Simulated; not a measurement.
## AlNH₃ClF₂: molecular dynamics (part 1 of 5)

The run: molecular dynamics of AlNH₃ClF₂. Method and program: RHF/def2-SVP.

It belongs to a series of runs on one base structure; here: dynamics from the highest image of the converged band.

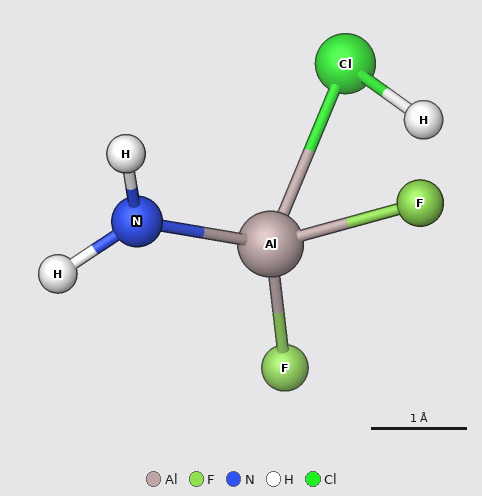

**Figure 1.** The structure as given in the input (ball-and-stick view, seen at a tilt). Sticks mark near contacts.

## The input
```yaml
crystal:
  periodic: [false, false, false]
  atoms:
    - { symbol: Al, position_ang: [-0.140681, 0.37524, -0.073649] }
    - { symbol: F, position_ang: [-0.062991, -0.115223, 1.64753] }
    - { symbol: F, position_ang: [1.341912, 0.278944, -0.781358] }
    - { symbol: "N", position_ang: [-1.607259, -0.059575, -0.923536] }
    - { symbol: H, position_ang: [-2.525802, -0.116713, -0.529226] }
    - { symbol: H, position_ang: [-1.64414, -0.250708, -1.906266] }
    - { symbol: Cl, position_ang: [-0.189948, 2.396935, 1.186582] }
    - { symbol: H, position_ang: [-0.088689, 1.063901, 1.885125] }
basis:
  gaussian: { orbitals: def2-SVP }
hamiltonian:
  xc: hf
md:
  timestep: 0.5
  n_steps: 200
  ensemble: nve
  temperature: 100.0
  initial_velocities: maxwell_boltzmann
  seed: 4732
```

Run as:
```bash
dft run input.yaml --threads 1 --pin off --max-ram 2048MiB --backend cpu --events-out ev --progress --plain --runs-dir out
```

## What the program printed
```
Engine: dft, aarch64-unknown-linux-gnu
Functional definition: HF
  exchange = exact_x
  correlation = 0
937 factors; integrals over basis functions are off by at most 5.0e-4 eV
mean field evaluation 1: about -26017.1367 eV, gradient 4.4e1 eV
mean field evaluation 2: about -26017.1827 eV, gradient 4.4e1 eV
mean field evaluation 4: about -26020.8746 eV, gradient 2.2e0 eV
mean field evaluation 8: about -26020.9017 eV, gradient 2.0e-1 eV
mean field -26020.90181538 eV, -956.2505041146 hartree, gradient 3.6e-5 eV, S^2 0.000000; 0 other end points of the search recorded, 0 dependent functions left out
the calculation of the forces begins
reference -26020.90181538 eV, -956.2505041146 hartree; 29, 29 occupied and 64, 64 virtual orbitals, 937 factors
md step     0: t =     0.00 fs  T =   100.0 K  F+E_penalty+E_count = -26020.90181538 eV  E_kin = 0.077556 eV  conserved = -26020.82425938 eV  (36 SCF iters)
these checks for a lower state are left out or cut short: starts, cluster_reference, orbital_swaps, neighbouring_geometries, increment
937 factors; integrals over basis functions are off by at most 4.9e-4 eV
mean field evaluation 16: about -26020.9014 eV, gradient 3.0e-3 eV
mean field -26020.90139614 eV, -956.2504887076 hartree, gradient 4.5e-5 eV, S^2 0.000000; 0 other end points of the search recorded, 0 dependent functions left out
the calculation of the forces begins
reference -26020.90139614 eV, -956.2504887076 hartree; 29, 29 occupied and 64, 64 virtual orbitals, 937 factors
md step     1: t =     0.50 fs  T =    99.5 K  F+E_penalty+E_count = -26020.90139614 eV  E_kin = 0.077147 eV  conserved = -26020.82424886 eV  (26 SCF iters)
[... from here on the SCF iterations and repeated set-up lines of each step are left out, up to the last step ...]
md step     2: t =     1.00 fs  T =    98.1 K  F+E_penalty+E_count = -26020.90030988 eV  E_kin = 0.076089 eV  conserved = -26020.82422100 eV  (26 SCF iters)
md step     3: t =     1.50 fs  T =    96.5 K  F+E_penalty+E_count = -26020.89899297 eV  E_kin = 0.074804 eV  conserved = -26020.82418936 eV  (26 SCF iters)
md step     4: t =     2.00 fs  T =    95.1 K  F+E_penalty+E_count = -26020.89794286 eV  E_kin = 0.073774 eV  conserved = -26020.82416906 eV  (26 SCF iters)
md step     5: t =     2.50 fs  T =    94.5 K  F+E_penalty+E_count = -26020.89748632 eV  E_kin = 0.073318 eV  conserved = -26020.82416871 eV  (26 SCF iters)
md step     6: t =     3.00 fs  T =    94.7 K  F+E_penalty+E_count = -26020.89764886 eV  E_kin = 0.073464 eV  conserved = -26020.82418535 eV  (27 SCF iters)
md step     7: t =     3.50 fs  T =    95.4 K  F+E_penalty+E_count = -26020.89819742 eV  E_kin = 0.073990 eV  conserved = -26020.82420696 eV  (27 SCF iters)
md step     8: t =     4.00 fs  T =    96.2 K  F+E_penalty+E_count = -26020.89882585 eV  E_kin = 0.074606 eV  conserved = -26020.82421936 eV  (27 SCF iters)
md step     9: t =     4.50 fs  T =    96.9 K  F+E_penalty+E_count = -26020.89937477 eV  E_kin = 0.075161 eV  conserved = -26020.82421345 eV  (27 SCF iters)
md step    10: t =     5.00 fs  T =    97.7 K  F+E_penalty+E_count = -26020.89996769 eV  E_kin = 0.075777 eV  conserved = -26020.82419052 eV  (27 SCF iters)
md step    11: t =     5.50 fs  T =    99.1 K  F+E_penalty+E_count = -26020.90099476 eV  E_kin = 0.076835 eV  conserved = -26020.82416025 eV  (27 SCF iters)
md step    12: t =     6.00 fs  T =   101.6 K  F+E_penalty+E_count = -26020.90296353 eV  E_kin = 0.078828 eV  conserved = -26020.82413587 eV  (27 SCF iters)
md step    13: t =     6.50 fs  T =   105.9 K  F+E_penalty+E_count = -26020.90629298 eV  E_kin = 0.082165 eV  conserved = -26020.82412804 eV  (27 SCF iters)
md step    14: t =     7.00 fs  T =   112.2 K  F+E_penalty+E_count = -26020.91114576 eV  E_kin = 0.087005 eV  conserved = -26020.82414039 eV  (28 SCF iters)
md step    15: t =     7.50 fs  T =   120.2 K  F+E_penalty+E_count = -26020.91737093 eV  E_kin = 0.093203 eV  conserved = -26020.82416782 eV  (27 SCF iters)
md step    16: t =     8.00 fs  T =   129.4 K  F+E_penalty+E_count = -26020.92458250 eV  E_kin = 0.100384 eV  conserved = -26020.82419859 eV  (27 SCF iters)
md step    17: t =     8.50 fs  T =   139.4 K  F+E_penalty+E_count = -26020.93234279 eV  E_kin = 0.108124 eV  conserved = -26020.82421890 eV  (27 SCF iters)
md step    18: t =     9.00 fs  T =   149.8 K  F+E_penalty+E_count = -26020.94037450 eV  E_kin = 0.116155 eV  conserved = -26020.82421925 eV  (27 SCF iters)
md step    19: t =     9.50 fs  T =   160.5 K  F+E_penalty+E_count = -26020.94870346 eV  E_kin = 0.124504 eV  conserved = -26020.82419972 eV  (27 SCF iters)
md step    20: t =    10.00 fs  T =   172.1 K  F+E_penalty+E_count = -26020.95765467 eV  E_kin = 0.133484 eV  conserved = -26020.82417090 eV  (27 SCF iters)
md step    21: t =    10.50 fs  T =   185.1 K  F+E_penalty+E_count = -26020.96768894 eV  E_kin = 0.143540 eV  conserved = -26020.82414867 eV  (27 SCF iters)
md step    22: t =    11.00 fs  T =   199.9 K  F+E_penalty+E_count = -26020.97915389 eV  E_kin = 0.155007 eV  conserved = -26020.82414699 eV  (26 SCF iters)
md step    23: t =    11.50 fs  T =   216.5 K  F+E_penalty+E_count = -26020.99207307 eV  E_kin = 0.167903 eV  conserved = -26020.82416979 eV  (26 SCF iters)
md step    24: t =    12.00 fs  T =   234.5 K  F+E_penalty+E_count = -26021.00608862 eV  E_kin = 0.181880 eV  conserved = -26020.82420904 eV  (26 SCF iters)
md step    25: t =    12.50 fs  T =   253.2 K  F+E_penalty+E_count = -26021.02058731 eV  E_kin = 0.196338 eV  conserved = -26020.82424936 eV  (26 SCF iters)
md step    26: t =    13.00 fs  T =   271.6 K  F+E_penalty+E_count = -26021.03494051 eV  E_kin = 0.210664 eV  conserved = -26020.82427604 eV  (37 SCF iters)
md step    27: t =    13.50 fs  T =   289.4 K  F+E_penalty+E_count = -26021.04873473 eV  E_kin = 0.224453 eV  conserved = -26020.82428182 eV  (26 SCF iters)
md step    28: t =    14.00 fs  T =   306.4 K  F+E_penalty+E_count = -26021.06188701 eV  E_kin = 0.237618 eV  conserved = -26020.82426925 eV  (26 SCF iters)
md step    29: t =    14.50 fs  T =   322.8 K  F+E_penalty+E_count = -26021.07460820 eV  E_kin = 0.250360 eV  conserved = -26020.82424798 eV  (26 SCF iters)
md step    30: t =    15.00 fs  T =   339.1 K  F+E_penalty+E_count = -26021.08725120 eV  E_kin = 0.263021 eV  conserved = -26020.82423000 eV  (26 SCF iters)
md step    31: t =    15.50 fs  T =   355.7 K  F+E_penalty+E_count = -26021.10012259 eV  E_kin = 0.275898 eV  conserved = -26020.82422423 eV  (26 SCF iters)
md step    32: t =    16.00 fs  T =   372.8 K  F+E_penalty+E_count = -26021.11334094 eV  E_kin = 0.289108 eV  conserved = -26020.82423320 eV  (26 SCF iters)
md step    33: t =    16.50 fs  T =   390.1 K  F+E_penalty+E_count = -26021.12679575 eV  E_kin = 0.302543 eV  conserved = -26020.82425266 eV  (26 SCF iters)
md step    34: t =    17.00 fs  T =   407.4 K  F+E_penalty+E_count = -26021.14021472 eV  E_kin = 0.315942 eV  conserved = -26020.82427310 eV  (26 SCF iters)
md step    35: t =    17.50 fs  T =   424.2 K  F+E_penalty+E_count = -26021.15330361 eV  E_kin = 0.329018 eV  conserved = -26020.82428586 eV  (26 SCF iters)
md step    36: t =    18.00 fs  T =   440.4 K  F+E_penalty+E_count = -26021.16588118 eV  E_kin = 0.341594 eV  conserved = -26020.82428760 eV  (26 SCF iters)
md step    37: t =    18.50 fs  T =   456.0 K  F+E_penalty+E_count = -26021.17793338 eV  E_kin = 0.353652 eV  conserved = -26020.82428139 eV  (33 SCF iters)
md step    38: t =    19.00 fs  T =   471.0 K  F+E_penalty+E_count = -26021.18955370 eV  E_kin = 0.365276 eV  conserved = -26020.82427742 eV  (33 SCF iters)
md step    39: t =    19.50 fs  T =   485.5 K  F+E_penalty+E_count = -26021.20079199 eV  E_kin = 0.376507 eV  conserved = -26020.82428515 eV  (33 SCF iters)
md step    40: t =    20.00 fs  T =   499.3 K  F+E_penalty+E_count = -26021.21151098 eV  E_kin = 0.387204 eV  conserved = -26020.82430719 eV  (33 SCF iters)
md step    41: t =    20.50 fs  T =   511.9 K  F+E_penalty+E_count = -26021.22138541 eV  E_kin = 0.397014 eV  conserved = -26020.82437185 eV  (33 SCF iters)
md step    42: t =    21.00 fs  T =   522.8 K  F+E_penalty+E_count = -26021.22987107 eV  E_kin = 0.405476 eV  conserved = -26020.82439505 eV  (33 SCF iters)
md step    43: t =    21.50 fs  T =   531.5 K  F+E_penalty+E_count = -26021.23662265 eV  E_kin = 0.412222 eV  conserved = -26020.82440067 eV  (33 SCF iters)
md step    44: t =    22.00 fs  T =   537.9 K  F+E_penalty+E_count = -26021.24153399 eV  E_kin = 0.417148 eV  conserved = -26020.82438570 eV  (33 SCF iters)
md step    45: t =    22.50 fs  T =   542.1 K  F+E_penalty+E_count = -26021.24482551 eV  E_kin = 0.420468 eV  conserved = -26020.82435721 eV  (33 SCF iters)
md step    46: t =    23.00 fs  T =   544.9 K  F+E_penalty+E_count = -26021.24693978 eV  E_kin = 0.422611 eV  conserved = -26020.82432849 eV  (33 SCF iters)
md step    47: t =    23.50 fs  T =   546.7 K  F+E_penalty+E_count = -26021.24833827 eV  E_kin = 0.424026 eV  conserved = -26020.82431233 eV  (26 SCF iters)
md step    48: t =    24.00 fs  T =   548.0 K  F+E_penalty+E_count = -26021.24930229 eV  E_kin = 0.424987 eV  conserved = -26020.82431500 eV  (26 SCF iters)
md step    49: t =    24.50 fs  T =   548.6 K  F+E_penalty+E_count = -26021.24983093 eV  E_kin = 0.425497 eV  conserved = -26020.82433371 eV  (27 SCF iters)
md step    50: t =    25.00 fs  T =   548.4 K  F+E_penalty+E_count = -26021.24967872 eV  E_kin = 0.425321 eV  conserved = -26020.82435787 eV  (26 SCF iters)
md step    51: t =    25.50 fs  T =   546.9 K  F+E_penalty+E_count = -26021.24851634 eV  E_kin = 0.424143 eV  conserved = -26020.82437321 eV  (26 SCF iters)
md step    52: t =    26.00 fs  T =   543.8 K  F+E_penalty+E_count = -26021.24618903 eV  E_kin = 0.421783 eV  conserved = -26020.82440617 eV  (37 SCF iters)
md step    53: t =    26.50 fs  T =   539.4 K  F+E_penalty+E_count = -26021.24274795 eV  E_kin = 0.418373 eV  conserved = -26020.82437491 eV  (26 SCF iters)
md step    54: t =    27.00 fs  T =   534.4 K  F+E_penalty+E_count = -26021.23874907 eV  E_kin = 0.414425 eV  conserved = -26020.82432431 eV  (26 SCF iters)
md step    55: t =    27.50 fs  T =   529.6 K  F+E_penalty+E_count = -26021.23499765 eV  E_kin = 0.410727 eV  conserved = -26020.82427066 eV  (26 SCF iters)
md step    56: t =    28.00 fs  T =   526.2 K  F+E_penalty+E_count = -26021.23234337 eV  E_kin = 0.408102 eV  conserved = -26020.82424186 eV  (26 SCF iters)
md step    57: t =    28.50 fs  T =   524.9 K  F+E_penalty+E_count = -26021.23134689 eV  E_kin = 0.407113 eV  conserved = -26020.82423433 eV  (26 SCF iters)
md step    58: t =    29.00 fs  T =   525.9 K  F+E_penalty+E_count = -26021.23212431 eV  E_kin = 0.407867 eV  conserved = -26020.82425715 eV  (26 SCF iters)
md step    59: t =    29.50 fs  T =   528.7 K  F+E_penalty+E_count = -26021.23430672 eV  E_kin = 0.410010 eV  conserved = -26020.82429685 eV  (26 SCF iters)
md step    60: t =    30.00 fs  T =   532.4 K  F+E_penalty+E_count = -26021.23724599 eV  E_kin = 0.412921 eV  conserved = -26020.82432497 eV  (26 SCF iters)
md step    61: t =    30.50 fs  T =   536.4 K  F+E_penalty+E_count = -26021.24036642 eV  E_kin = 0.416026 eV  conserved = -26020.82434065 eV  (26 SCF iters)
md step    62: t =    31.00 fs  T =   540.3 K  F+E_penalty+E_count = -26021.24339602 eV  E_kin = 0.419069 eV  conserved = -26020.82432749 eV  (26 SCF iters)
md step    63: t =    31.50 fs  T =   544.4 K  F+E_penalty+E_count = -26021.24652266 eV  E_kin = 0.422232 eV  conserved = -26020.82429084 eV  (26 SCF iters)
md step    64: t =    32.00 fs  T =   549.4 K  F+E_penalty+E_count = -26021.25030212 eV  E_kin = 0.426056 eV  conserved = -26020.82424628 eV  (26 SCF iters)
md step    65: t =    32.50 fs  T =   556.0 K  F+E_penalty+E_count = -26021.25541466 eV  E_kin = 0.431202 eV  conserved = -26020.82421294 eV  (26 SCF iters)
md step    66: t =    33.00 fs  T =   565.0 K  F+E_penalty+E_count = -26021.26236678 eV  E_kin = 0.438161 eV  conserved = -26020.82420547 eV  (26 SCF iters)
md step    67: t =    33.50 fs  T =   576.4 K  F+E_penalty+E_count = -26021.27126127 eV  E_kin = 0.447033 eV  conserved = -26020.82422837 eV  (26 SCF iters)
md step    68: t =    34.00 fs  T =   589.8 K  F+E_penalty+E_count = -26021.28169597 eV  E_kin = 0.457456 eV  conserved = -26020.82424045 eV  (26 SCF iters)
md step    69: t =    34.50 fs  T =   604.4 K  F+E_penalty+E_count = -26021.29301977 eV  E_kin = 0.468729 eV  conserved = -26020.82429090 eV  (26 SCF iters)
md step    70: t =    35.00 fs  T =   619.0 K  F+E_penalty+E_count = -26021.30439865 eV  E_kin = 0.480071 eV  conserved = -26020.82432777 eV  (26 SCF iters)
md step    71: t =    35.50 fs  T =   633.0 K  F+E_penalty+E_count = -26021.31523777 eV  E_kin = 0.490899 eV  conserved = -26020.82433880 eV  (26 SCF iters)
md step    72: t =    36.00 fs  T =   646.0 K  F+E_penalty+E_count = -26021.32533116 eV  E_kin = 0.501005 eV  conserved = -26020.82432624 eV  (27 SCF iters)
md step    73: t =    36.50 fs  T =   658.3 K  F+E_penalty+E_count = -26021.33484669 eV  E_kin = 0.510545 eV  conserved = -26020.82430176 eV  (27 SCF iters)
md step    74: t =    37.00 fs  T =   670.3 K  F+E_penalty+E_count = -26021.34414155 eV  E_kin = 0.519860 eV  conserved = -26020.82428203 eV  (27 SCF iters)
md step    75: t =    37.50 fs  T =   682.4 K  F+E_penalty+E_count = -26021.35350707 eV  E_kin = 0.529228 eV  conserved = -26020.82427906 eV  (26 SCF iters)
md step    76: t =    38.00 fs  T =   694.6 K  F+E_penalty+E_count = -26021.36298633 eV  E_kin = 0.538692 eV  conserved = -26020.82429409 eV  (27 SCF iters)
md step    77: t =    38.50 fs  T =   706.6 K  F+E_penalty+E_count = -26021.37235307 eV  E_kin = 0.548034 eV  conserved = -26020.82431860 eV  (27 SCF iters)
md step    78: t =    39.00 fs  T =   718.1 K  F+E_penalty+E_count = -26021.38123970 eV  E_kin = 0.556899 eV  conserved = -26020.82434038 eV  (27 SCF iters)
md step    79: t =    39.50 fs  T =   728.5 K  F+E_penalty+E_count = -26021.38932204 eV  E_kin = 0.564971 eV  conserved = -26020.82435062 eV  (26 SCF iters)
md step    80: t =    40.00 fs  T =   737.7 K  F+E_penalty+E_count = -26021.39645475 eV  E_kin = 0.572107 eV  conserved = -26020.82434752 eV  (26 SCF iters)
md step    81: t =    40.50 fs  T =   745.7 K  F+E_penalty+E_count = -26021.40269881 eV  E_kin = 0.578363 eV  conserved = -26020.82433561 eV  (37 SCF iters)
md step    82: t =    41.00 fs  T =   752.9 K  F+E_penalty+E_count = -26021.40825047 eV  E_kin = 0.583928 eV  conserved = -26020.82432211 eV  (27 SCF iters)
md step    83: t =    41.50 fs  T =   759.5 K  F+E_penalty+E_count = -26021.41332686 eV  E_kin = 0.589014 eV  conserved = -26020.82431290 eV  (27 SCF iters)
md step    84: t =    42.00 fs  T =   765.6 K  F+E_penalty+E_count = -26021.41807082 eV  E_kin = 0.593761 eV  conserved = -26020.82431008 eV  (27 SCF iters)
md step    85: t =    42.50 fs  T =   771.3 K  F+E_penalty+E_count = -26021.42251515 eV  E_kin = 0.598203 eV  conserved = -26020.82431168 eV  (26 SCF iters)
md step    86: t =    43.00 fs  T =   776.6 K  F+E_penalty+E_count = -26021.42659516 eV  E_kin = 0.602300 eV  conserved = -26020.82429533 eV  (27 SCF iters)
md step    87: t =    43.50 fs  T =   781.4 K  F+E_penalty+E_count = -26021.43029223 eV  E_kin = 0.606000 eV  conserved = -26020.82429212 eV  (27 SCF iters)
md step    88: t =    44.00 fs  T =   785.6 K  F+E_penalty+E_count = -26021.43360090 eV  E_kin = 0.609318 eV  conserved = -26020.82428244 eV  (27 SCF iters)
md step    89: t =    44.50 fs  T =   789.6 K  F+E_penalty+E_count = -26021.43663216 eV  E_kin = 0.612363 eV  conserved = -26020.82426892 eV  (26 SCF iters)
md step    90: t =    45.00 fs  T =   793.4 K  F+E_penalty+E_count = -26021.43955782 eV  E_kin = 0.615299 eV  conserved = -26020.82425843 eV  (26 SCF iters)
md step    91: t =    45.50 fs  T =   797.2 K  F+E_penalty+E_count = -26021.44251132 eV  E_kin = 0.618253 eV  conserved = -26020.82425821 eV  (27 SCF iters)
md step    92: t =    46.00 fs  T =   801.0 K  F+E_penalty+E_count = -26021.44548012 eV  E_kin = 0.621209 eV  conserved = -26020.82427153 eV  (26 SCF iters)
md step    93: t =    46.50 fs  T =   804.5 K  F+E_penalty+E_count = -26021.44826006 eV  E_kin = 0.623966 eV  conserved = -26020.82429425 eV  (26 SCF iters)
md step    94: t =    47.00 fs  T =   807.4 K  F+E_penalty+E_count = -26021.45052063 eV  E_kin = 0.626205 eV  conserved = -26020.82431580 eV  (27 SCF iters)
md step    95: t =    47.50 fs  T =   809.3 K  F+E_penalty+E_count = -26021.45196542 eV  E_kin = 0.627641 eV  conserved = -26020.82432449 eV  (27 SCF iters)
md step    96: t =    48.00 fs  T =   810.0 K  F+E_penalty+E_count = -26021.45250780 eV  E_kin = 0.628194 eV  conserved = -26020.82431385 eV  (26 SCF iters)
md step    97: t =    48.50 fs  T =   809.8 K  F+E_penalty+E_count = -26021.45236391 eV  E_kin = 0.628077 eV  conserved = -26020.82428660 eV  (26 SCF iters)
md step    98: t =    49.00 fs  T =   809.4 K  F+E_penalty+E_count = -26021.45200371 eV  E_kin = 0.627750 eV  conserved = -26020.82425380 eV  (26 SCF iters)
md step    99: t =    49.50 fs  T =   809.4 K  F+E_penalty+E_count = -26021.45197337 eV  E_kin = 0.627743 eV  conserved = -26020.82422998 eV  (26 SCF iters)
md step   100: t =    50.00 fs  T =   810.3 K  F+E_penalty+E_count = -26021.45266420 eV  E_kin = 0.628437 eV  conserved = -26020.82422681 eV  (26 SCF iters)
md step   101: t =    50.50 fs  T =   812.2 K  F+E_penalty+E_count = -26021.45412758 eV  E_kin = 0.629880 eV  conserved = -26020.82424792 eV  (26 SCF iters)
md step   102: t =    51.00 fs  T =   814.5 K  F+E_penalty+E_count = -26021.45601708 eV  E_kin = 0.631730 eV  conserved = -26020.82428697 eV  (26 SCF iters)
md step   103: t =    51.50 fs  T =   816.6 K  F+E_penalty+E_count = -26021.45768991 eV  E_kin = 0.633361 eV  conserved = -26020.82432936 eV  (26 SCF iters)
md step   104: t =    52.00 fs  T =   817.6 K  F+E_penalty+E_count = -26021.45843833 eV  E_kin = 0.634081 eV  conserved = -26020.82435764 eV  (26 SCF iters)
md step   105: t =    52.50 fs  T =   816.7 K  F+E_penalty+E_count = -26021.45776585 eV  E_kin = 0.633407 eV  conserved = -26020.82435890 eV  (26 SCF iters)
md step   106: t =    53.00 fs  T =   813.9 K  F+E_penalty+E_count = -26021.45559272 eV  E_kin = 0.631262 eV  conserved = -26020.82433116 eV  (26 SCF iters)
md step   107: t =    53.50 fs  T =   809.7 K  F+E_penalty+E_count = -26021.45229058 eV  E_kin = 0.628005 eV  conserved = -26020.82428582 eV  (27 SCF iters)
md step   108: t =    54.00 fs  T =   804.9 K  F+E_penalty+E_count = -26021.44851191 eV  E_kin = 0.624269 eV  conserved = -26020.82424333 eV  (26 SCF iters)
md step   109: t =    54.50 fs  T =   800.3 K  F+E_penalty+E_count = -26021.44488004 eV  E_kin = 0.620656 eV  conserved = -26020.82422384 eV  (27 SCF iters)
md step   110: t =    55.00 fs  T =   796.1 K  F+E_penalty+E_count = -26021.44168474 eV  E_kin = 0.617448 eV  conserved = -26020.82423664 eV  (38 SCF iters)
md step   111: t =    55.50 fs  T =   792.3 K  F+E_penalty+E_count = -26021.43874044 eV  E_kin = 0.614465 eV  conserved = -26020.82427537 eV  (27 SCF iters)
md step   112: t =    56.00 fs  T =   788.0 K  F+E_penalty+E_count = -26021.43548172 eV  E_kin = 0.611160 eV  conserved = -26020.82432125 eV  (26 SCF iters)
md step   113: t =    56.50 fs  T =   782.5 K  F+E_penalty+E_count = -26021.43124659 eV  E_kin = 0.606894 eV  conserved = -26020.82435285 eV  (26 SCF iters)
```

The run behind this (8 atoms in its input) took 4.3 min (wall time) on one thread of Arm Neoverse V2, with a peak memory of 0.17 GiB. The host was shared with other jobs. The program was a development build.
